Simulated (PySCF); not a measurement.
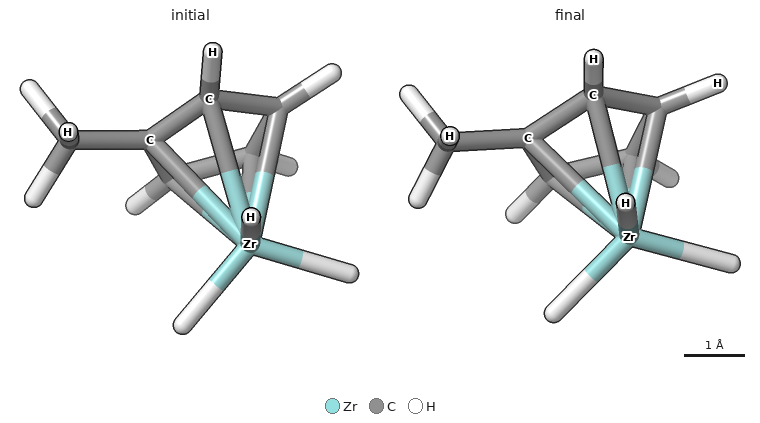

The structure of C₆H₁₀Zr before (left) and after (right) a relaxation, at one scale.

Style: stick. Shown at a tilt.

The start comes from GFN2-xTB. Its atoms were then displaced at random by about 0.03 Å.

All numbers below come from PBE0-D3(BJ)/def2-SVP geometry optimisation, gas phase in PySCF 2.14.0, density-fitted response routines. 

**Describe what moved and what it gained.**

The largest move after the best rigid fit is that of an H atom, 0.32 Å. Largest moves by element: H 0.32 Å, Zr 0.14 Å, C 0.10 Å. Near-neighbour distances that change, for instance: C–C 1.299 → 1.421 Å, C–Zr 2.569 → 2.460 Å, H–Zr 1.972 → 1.866 Å, C–H 1.188 → 1.102 Å. Bond angles that change, for instance: Zr–C–H 130.3° → 117.5°, C–C–H 116.6° → 126.2°, Zr–C–H 127.1° → 119.6°. The energy falls by 131.6 kJ/mol in 10 geometry steps.

The PBE0-D3(BJ)/def2-SVP geometry optimisation behind this (17 atoms in its input) took 2.8 min (wall time) on one thread of Arm Neoverse V1, with a peak memory of 0.7 GiB. The host was shared with other jobs, which can slow a run.
